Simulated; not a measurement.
# Zr(0001) with 2 thermally displaced layers, 2x2: scattering by thermal displacements, part 3 of 3

How much do lattice vibrations at 80 K scatter the electrons of Zr? Layers with random displacements are laid between perfect leads, and the resistance is followed against their length. The measured value for the pure metal at this temperature is 6.64 µΩ cm (CRC Handbook of Chemistry and Physics, 84th ed., 2003, Electrical Resistivity of Pure Metals).

unnamed code; plane-wave DFT, PBE, PAW files; ballistic transport by layer matching (Landauer), zero bias; PAW set soft_1.

So far, open channels per spin nearest the Fermi level: step 2 (with 2 displaced layers) 2.62.

## 4. With 10 displaced layers

Each atom of 10 layers is moved at random, by amounts drawn from a normal law 0.0447 Å wide in each direction from the Debye model (291 K) at 80 K. A fresh draw is used; the growth of the resistance with length is what counts.

System of this step: Zr(0001) with 10 thermally displaced layers, 2x2. The cell holds 80 atoms: 80 Zr. Its edges and angles: a = 6.464 Å, b = 6.464 Å, c = 51.470 Å, α = 90.0°, β = 90.0°, γ = 120.0°. It derives from Zr. Regions: lead, 40 atoms (40 Zr); scattering region, 40 atoms (40 Zr). The structure is stacked along c, and the current runs across the ab planes.

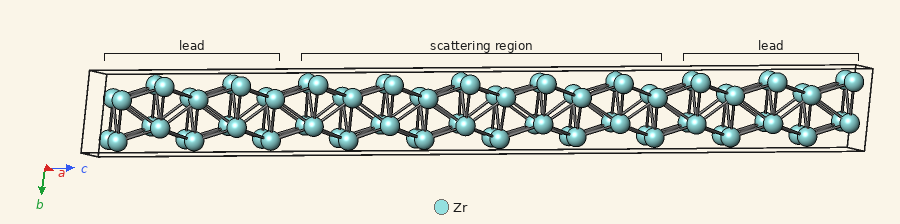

The cell of this step (zirconium light teal).

input.yaml reads:

```yaml
crystal:
  lattice:
    - [6.464, 0.0, 0.0]
    - [-3.232, 5.5979882101, 0.0]
    - [0.0, 0.0, 51.47]
  atoms:
    - { symbol: Zr, position: [0.1666666667, 0.3333333333, 0.025] }
    - { symbol: Zr, position: [0.1666666667, 0.8333333333, 0.025] }
    - { symbol: Zr, position: [0.6666666667, 0.3333333333, 0.025] }
    - { symbol: Zr, position: [0.6666666667, 0.8333333333, 0.025] }
    - { symbol: Zr, position: [0.3333333333, 0.1666666667, 0.075] }
    - { symbol: Zr, position: [0.3333333333, 0.6666666667, 0.075] }
    - { symbol: Zr, position: [0.8333333333, 0.1666666667, 0.075] }
    - { symbol: Zr, position: [0.8333333333, 0.6666666667, 0.075] }
    - { symbol: Zr, position: [0.1666666667, 0.3333333333, 0.125] }
    - { symbol: Zr, position: [0.1666666667, 0.8333333333, 0.125] }
    - { symbol: Zr, position: [0.6666666667, 0.3333333333, 0.125] }
    - { symbol: Zr, position: [0.6666666667, 0.8333333333, 0.125] }
    - { symbol: Zr, position: [0.3333333333, 0.1666666667, 0.175] }
    - { symbol: Zr, position: [0.3333333333, 0.6666666667, 0.175] }
    - { symbol: Zr, position: [0.8333333333, 0.1666666667, 0.175] }
    - { symbol: Zr, position: [0.8333333333, 0.6666666667, 0.175] }
    - { symbol: Zr, position: [0.1666666667, 0.3333333333, 0.225] }
    - { symbol: Zr, position: [0.1666666667, 0.8333333333, 0.225] }
    - { symbol: Zr, position: [0.6666666667, 0.3333333333, 0.225] }
    - { symbol: Zr, position: [0.6666666667, 0.8333333333, 0.225] }
    - { symbol: Zr, position: [0.332108177, 0.1619879808, 0.2738343898] }
    - { symbol: Zr, position: [0.3256431614, 0.6706833693, 0.2758601273] }
    - { symbol: Zr, position: [0.8279040418, 0.1580819216, 0.2757587324] }
    - { symbol: Zr, position: [0.8216241081, 0.6609688743, 0.2755397063] }
    - { symbol: Zr, position: [0.1526393335, 0.3364206314, 0.324494515] }
    - { symbol: Zr, position: [0.1671204348, 0.832728438, 0.325175651] }
    - { symbol: Zr, position: [0.6684404498, 0.3272735567, 0.326234929] }
    - { symbol: Zr, position: [0.6750621732, 0.8400752049, 0.3260123452] }
    - { symbol: Zr, position: [0.3421557639, 0.1734113031, 0.3750656959] }
    - { symbol: Zr, position: [0.3229205139, 0.6655875847, 0.37433124] }
    - { symbol: Zr, position: [0.8245205444, 0.1687318416, 0.3745058922] }
    - { symbol: Zr, position: [0.8220400182, 0.6583325348, 0.3752332725] }
    - { symbol: Zr, position: [0.1744322457, 0.34390047, 0.4249879072] }
    - { symbol: Zr, position: [0.1794786202, 0.8445381731, 0.4259995714] }
    - { symbol: Zr, position: [0.6552076754, 0.343151168, 0.4252951527] }
    - { symbol: Zr, position: [0.6710823174, 0.8362996373, 0.4253326417] }
    - { symbol: Zr, position: [0.3341097266, 0.1637987589, 0.4733473509] }
    - { symbol: Zr, position: [0.3293685213, 0.6602444229, 0.4759387347] }
    - { symbol: Zr, position: [0.8316685746, 0.167333679, 0.4742616352] }
    - { symbol: Zr, position: [0.829753747, 0.6665745114, 0.473709109] }
    - { symbol: Zr, position: [0.1683236216, 0.3324857598, 0.5239695297] }
    - { symbol: Zr, position: [0.1521206689, 0.837432892, 0.5247413794] }
    - { symbol: Zr, position: [0.6620555068, 0.3314463326, 0.5265786399] }
    - { symbol: Zr, position: [0.6666681108, 0.8340254672, 0.5237076336] }
    - { symbol: Zr, position: [0.3483985314, 0.1739978823, 0.5759272382] }
    - { symbol: Zr, position: [0.3373255077, 0.6739912247, 0.5753223778] }
    - { symbol: Zr, position: [0.836968552, 0.1654505642, 0.5737190921] }
    - { symbol: Zr, position: [0.8327223309, 0.6512053128, 0.5747914789] }
    - { symbol: Zr, position: [0.1610848677, 0.3250003276, 0.6255328453] }
    - { symbol: Zr, position: [0.1635349798, 0.8298425237, 0.6254517775] }
    - { symbol: Zr, position: [0.668918082, 0.3444320201, 0.6253054381] }
    - { symbol: Zr, position: [0.655616427, 0.8177976248, 0.6238634744] }
    - { symbol: Zr, position: [0.3406520283, 0.1662623134, 0.6747539453] }
    - { symbol: Zr, position: [0.3395801145, 0.6564176188, 0.6744910239] }
    - { symbol: Zr, position: [0.8324055984, 0.1713518126, 0.6744233432] }
    - { symbol: Zr, position: [0.8226754828, 0.6538406715, 0.6756338537] }
    - { symbol: Zr, position: [0.1703419015, 0.3295268304, 0.7251419534] }
    - { symbol: Zr, position: [0.1558365338, 0.829563296, 0.7261975321] }
    - { symbol: Zr, position: [0.6768364386, 0.3517943631, 0.7243158765] }
    - { symbol: Zr, position: [0.6699011386, 0.8317711381, 0.7254917338] }
    - { symbol: Zr, position: [0.3333333333, 0.1666666667, 0.775] }
    - { symbol: Zr, position: [0.3333333333, 0.6666666667, 0.775] }
    - { symbol: Zr, position: [0.8333333333, 0.1666666667, 0.775] }
    - { symbol: Zr, position: [0.8333333333, 0.6666666667, 0.775] }
    - { symbol: Zr, position: [0.1666666667, 0.3333333333, 0.825] }
    - { symbol: Zr, position: [0.1666666667, 0.8333333333, 0.825] }
    - { symbol: Zr, position: [0.6666666667, 0.3333333333, 0.825] }
    - { symbol: Zr, position: [0.6666666667, 0.8333333333, 0.825] }
    - { symbol: Zr, position: [0.3333333333, 0.1666666667, 0.875] }
    - { symbol: Zr, position: [0.3333333333, 0.6666666667, 0.875] }
    - { symbol: Zr, position: [0.8333333333, 0.1666666667, 0.875] }
    - { symbol: Zr, position: [0.8333333333, 0.6666666667, 0.875] }
    - { symbol: Zr, position: [0.1666666667, 0.3333333333, 0.925] }
    - { symbol: Zr, position: [0.1666666667, 0.8333333333, 0.925] }
    - { symbol: Zr, position: [0.6666666667, 0.3333333333, 0.925] }
    - { symbol: Zr, position: [0.6666666667, 0.8333333333, 0.925] }
    - { symbol: Zr, position: [0.3333333333, 0.1666666667, 0.975] }
    - { symbol: Zr, position: [0.3333333333, 0.6666666667, 0.975] }
    - { symbol: Zr, position: [0.8333333333, 0.1666666667, 0.975] }
    - { symbol: Zr, position: [0.8333333333, 0.6666666667, 0.975] }
kpoints:
  mp_grid: { grid: [4, 4, 1] }
hamiltonian:
  xc: pbe
  pseudopotentials: { kind: paw, paw: { folder: soft_1 } }
scf:
  occupations: { method: fermi_dirac, width: 0.1 }
output:
  transmission: { leads: [[0, 8]], kmesh: [8, 8], e_range: [-0.05, 0.05], de: 0.05 }
  write_potential: true
  write_density: true
  volumetric_format: npy
```

The run is started by

```
dft run input.yaml --threads 4 --pin off --max-ram 15360MiB --backend cpu --events-out ev --progress --plain --runs-dir out
```

Numbers of over 12 decimals in the logs are rounded to 6 here.

The log of the run:

```text
[...]
Crystal: 80 atoms, lattice volume = 1862.462 Å³
Basis set: ecut = 420 eV, 36449 PW (Γ)
Bands: 576, of which v1, the nominal top of the filled ones, is band 480 counted from 1 (479 counted from 0)
Symmetry: 1 space group operations
[...]
k-points: 10 of 16 (time reversal used)
[...]
SCF iter   1: F=—  HF=-334716.504395 eV  |F-HF|=—  |Δ(HF+E_count)|=         —  Δρ=2.89e-2  dr2=2.64e1  ethr=3.10e-3  ⟨swp⟩=6.7  Hψ=24707  notcnv=0
[...]
SCF iter  10: F=-334709.510514 eV  HF=-334709.510514 eV  |F-HF|=8.15e-8  |Δ(HF+E_count)|=   1.28e-9  Δρ=9.68e-7  dr2=8.95e-8  ethr=1.04e-11  ⟨swp⟩=9.5  Hψ=14018  notcnv=0
SCF 1 converged in 10 iterations: F = -334709.510514 eV  dr2 = 8.95e-8
[...]
transmission: 285 of 2788 steps passed
transmission: 558 of 2788 steps passed
[...]
transmission: 2788 of 2788 steps passed
SCF converged after 10 iterations
Free energy (F): -334709.510514 eV
[...]
Internal energy: -334706.692131 eV  (E = F + TS)
E sigma→0 (E₀):  -334708.101323 eV
Entropy (-TS):   -2.818383 eV (-35.230 meV/atom)
Fermi energy:    13.953997 eV
[...]
--- Band table (eV; the first three rows and the last of 10) ---
  k-point 0: bands = [... 476 lower, 14.5809, 14.5843, 14.5887, 14.5955, 14.6031, 14.6310, 14.6346, 14.6387, ... 92 higher]
  k-point 1: bands = [... 476 lower, 14.1677, 14.1820, 14.1940, 14.2004, 14.2086, 14.2149, 14.2187, 14.2372, ... 92 higher]
  k-point 2: bands = [... 476 lower, 13.6118, 13.6171, 13.6664, 13.6793, 13.7024, 13.7163, 13.7380, 13.7466, ... 92 higher]
  k-point 9: bands = [... 476 lower, 13.6305, 13.6394, 13.6748, 13.6944, 13.7128, 13.7164, 13.7236, 13.7498, ... 92 higher]
--- Transmission ---
  basis      : 313 plane waves across, 82 finite elements along
  points     : 34, standing for a mesh of 8 x 8
[...]
channels       : 2.625000e0 a spin
[...]
slowest decay  : 0.0505 /Å at (0.0000, 0.0000)
  junction   : crystal 0 to crystal 0, 0.70 to 47.02 Å
    transmission   : 2.032953e0 a spin
[...]
```

Run time: 11 min. Hardware: 4 threads of Intel Xeon 6975P-C (Granite Rapids), shared host; peak memory 8.8 GiB.

Numbers from this step:

```
free energy                                   : -334709.5105 eV
energy at zero smearing                       : -334708.1013 eV
Fermi energy                                  : 13.95 eV
transmission per spin nearest the Fermi level : 2.033
step of the lead's potential                  : 5.8 meV
```

Per spin. Transmission, zone mean against energy, zero at the Fermi level:

| energy (eV) | transmission, zone mean |
| --- | --- |
| -0.0500 | 2.29 |
| 0.0000 | 2.03 |
| 0.0500 | 2.12 |

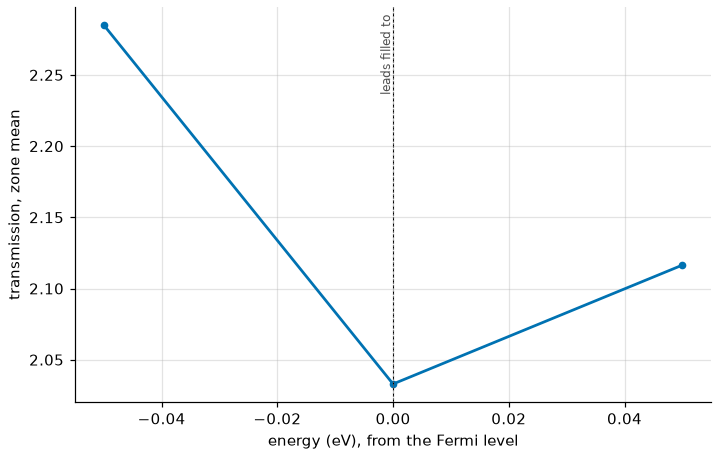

Transmission, zone mean, plotted against energy.

Over the solved energies the transmission per spin lies between 2.03 and 2.29, out of 2.76 channels of the lead on average (up to 2.84).

## 5. The fit

This step: plane-wave DFT, PBE, PAW files; ballistic transport by layer matching (Landauer), zero bias; resistivity from the slope of the area resistance; PAW set soft_1.

Numbers from this step:

```
resistivity           : 20.47 µΩ cm
intercept             : -0.03337 fΩ m²
scatter about the fit : 0.01116 fΩ m²
```

Resistance, by row:

| run | length (Å) | T | channels N | RA (fΩ m²) |
| --- | --- | --- | --- | --- |
| n2 | 5.147 | 2.66 | 2.76 | 0.06411 |
| n6 | 15.44 | 2.346 | 2.76 | 0.2985 |
| n10 | 25.73 | 2.145 | 2.76 | 0.4856 |

Table of area resistance by length of the displaced region:

| length of the displaced region (Å) | area resistance (fΩ m²) |
| --- | --- |
| 5.15 | 0.0641 |
| 15.44 | 0.299 |
| 25.73 | 0.486 |

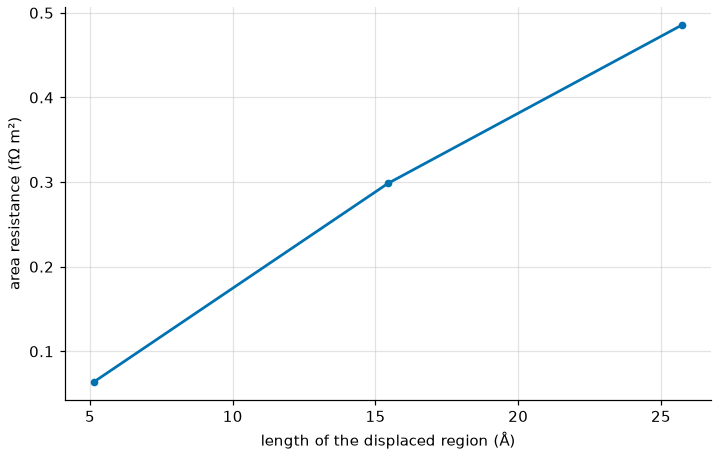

Area resistance, plotted against length of the displaced region.

The area resistance goes from 0.064 to 0.49 fΩ m² between 5.1 and 25.7 Å, a slope of 20 µΩ cm.

By hand from the end points: (0.4856 − 0.06411) fΩ m² / (25.73 − 5.15) Å = 20 µΩ cm, since 1 fΩ m² per Å is 1000 µΩ cm.

## 6. What came out

- resistivity from the slope: 20.5 µΩ cm
- area resistance over 5.15 Å: 0.0641 fΩ m²
- area resistance over 15.4 Å: 0.299 fΩ m²
- area resistance over 25.7 Å: 0.486 fΩ m²

The slope gives 20 µΩ cm. The points scatter by 0.011 fΩ m² about the line, with one random draw a length in a 2x2 cell, so the slope is a rough value. The mean square of the displacements drawn is 0.73, 0.99 and 0.93 of the nominal one at the three lengths; with each resistance scaled back by that, the slope is 21 µΩ cm, the value used below. The current runs along the hexagonal axis, while the measured value below is not for that direction. Read with a model of isotropic scattering on a spherical Fermi surface and the lead's 0.59×10¹⁵ S/m², this slope means a mean free path near 66 Å; over these lengths the model's slope is 1.11 times its bulk resistivity, which would be 19 µΩ cm. This far under the Debye temperature the model doesn't describe a real metal: frozen displacements count zero-point motion as scattering and turn electrons through all angles, while in the metal the short-wave phonons freeze out. The measured value is 6.64 µΩ cm (CRC Handbook of Chemistry and Physics, 84th ed., 2003, Electrical Resistivity of Pure Metals); the scaled slope is 3.2 times that and the corrected value 2.9: clearly high.

[Logs are printed without paths, hosts, clocks, repeated set-up lines and the standing remarks that a program may print on its own settings, such as how far it seeks lower states.]

[Hosts, paths, dates, database ids (printed as entryN), source tags and the programs' standing remarks are cut or masked in the printed files.]
